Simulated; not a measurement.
# CH$_{5}$AlO$_{2}$S: what the fields show

```xyz
10

Al   -1.3158   -0.2250    0.8227
O    -0.0383    0.7006   -0.2211
C     1.2245    0.3423   -0.8053
S    -2.8065    1.0461    1.3450
H    -0.2921    1.6277   -0.3210
O    -0.5024   -1.7179    0.7812
H     2.0212    0.9258   -0.3440
H     1.1910    0.5142   -1.8809
H     1.3585   -0.7152   -0.5936
H    -0.8400   -2.4984    1.2172
```

The product side of a reaction path; geometry: PBE0-D4/def2-TZVP.

Method: RKS PBE0-D4/def2-TZVPP.

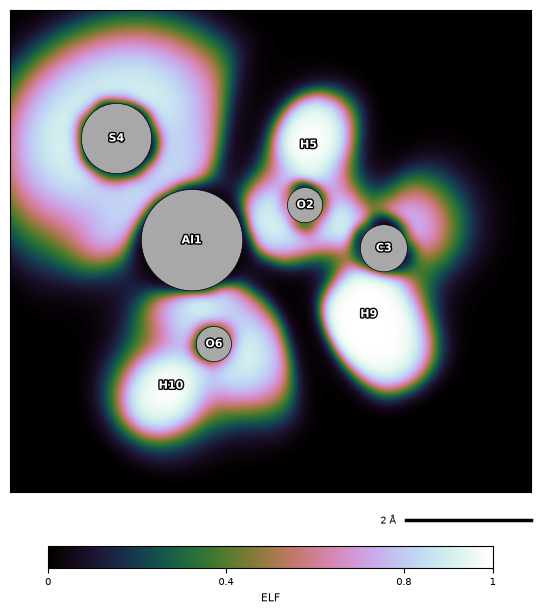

Figure 1. Electron localisation function on the plane of atoms Al1, O2 and C3. Grey discs cover the atomic cores.

> Read the bonding off the picture.

- The section cuts through Al, O, C, S and H sites.
- C–O (1.44 Å): the ELF peaks at about 0.90 between the atoms; a shared but strongly polarised pair.
- Al–O (1.70 Å): the ELF peaks at about 0.90 in the valence shell of O, 0.6 Å from its nucleus, and is about 0.40 at the midpoint.
- Al–S (2.03 Å): the ELF peaks at about 0.80 in the valence shell of S, 0.9 Å from its nucleus, and is about 0.75 at the midpoint.
- O–H (0.96 Å): the ELF climbs to about 1 towards the hydrogen, as it does in any bond to H (a covalent bond by its length).
- Al–O (1.89 Å): the ELF peaks at about 0.90 in the valence shell of O, 0.6 Å from its nucleus, and is about 0.50 at the midpoint.
- The ELF also peaks beside O6 and S4, away from the bonds: lone-pair regions.

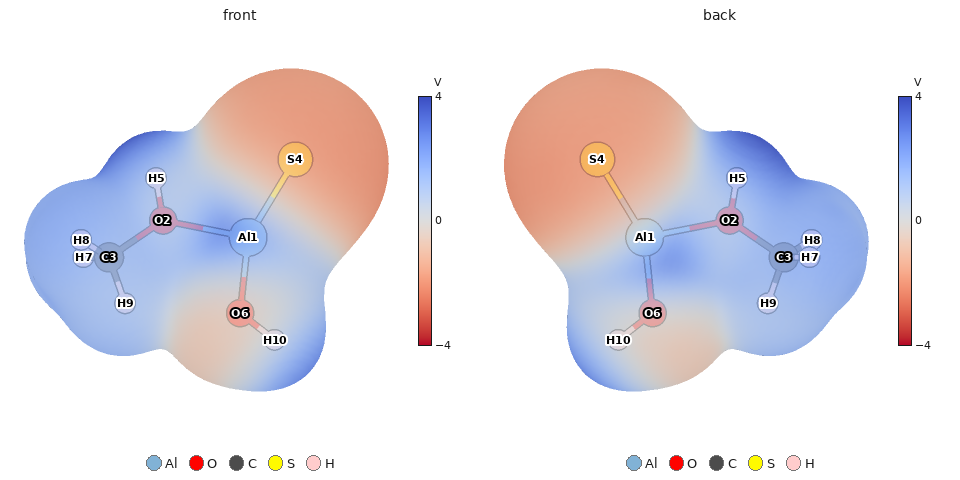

Figure 2. The electrostatic potential painted on the density surface at 0.002 e/bohr³, seen from the front and from behind; the colour scale runs from red (negative) to blue (positive).

> Where is the surface potential most negative and most positive?

The most negative region (about −2.0 V, or −46 kcal/mol for a unit charge) lies over S4, the most positive (about +3.5 V, or +81 kcal/mol for a unit charge) over H5.

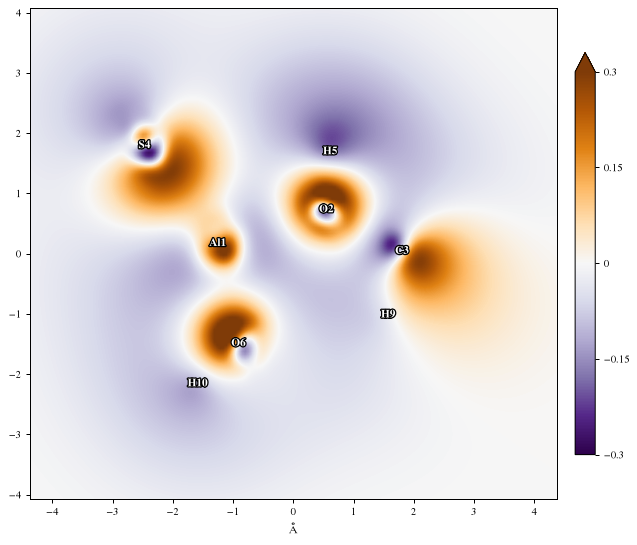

Figure 3. The LUMO on the plane of atoms Al1, O2 and C3 (values in Å⁻³ᐟ²; the overall sign is arbitrary).

> Where does this orbital lie, and at what energy?

Its weight (Hirshfeld) is mainly on Al1 (about 40 %), S4 (about 10 %), H5 (about 10 %), C3 (about 10 %), O2 (about 10 %) and O6 (about 5 %). Its energy is −0.68 eV.

Run time: the PBE0-D4/def2-TZVPP run behind this (10 atoms in its input) took 5.5 s of wall time on 4 threads of Intel Xeon at 2.5 GHz. The command was `dft run in.yaml --threads 4 --pin off --events-out ev --progress --plain --max-ram 9574MiB`. The host was shared with other jobs. The program was a development build.
